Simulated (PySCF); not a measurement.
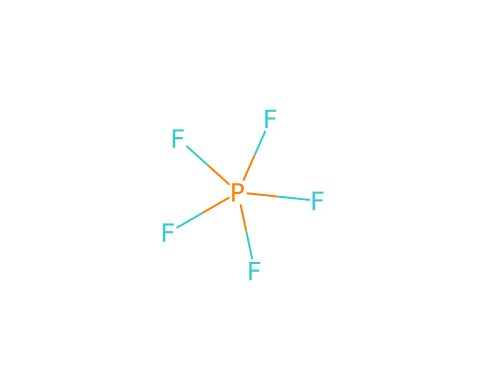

Computed geometry: GFN2-xTB optimisation. No frequency run is at hand to confirm it as a minimum. Method: CAM-B3LYP/def2-SVPD, gas phase (PySCF 2.14.0). Excitations: vertical, linear response.

Give the mean static polarisability at this level.

Answer. 26.3 bohr³.

Give the HOMO–LUMO gap at this level.

Answer. 14.24 eV.

Give the lowest vertical singlet excitation at this level.

Answer. 10.28 eV.

What is the brightest of the 8 lowest singlets?

Answer. 11.50 eV.

The geometry is semi-empirical. Around P such bond lengths and angles can be off by a tenth of an ångström or more and by several degrees, and values that hang on the shape move with them.

Run time: the TDDFT CAM-B3LYP/def2-SVPD run behind this (6 atoms in its input) took 40 s on one thread (processor not recorded).
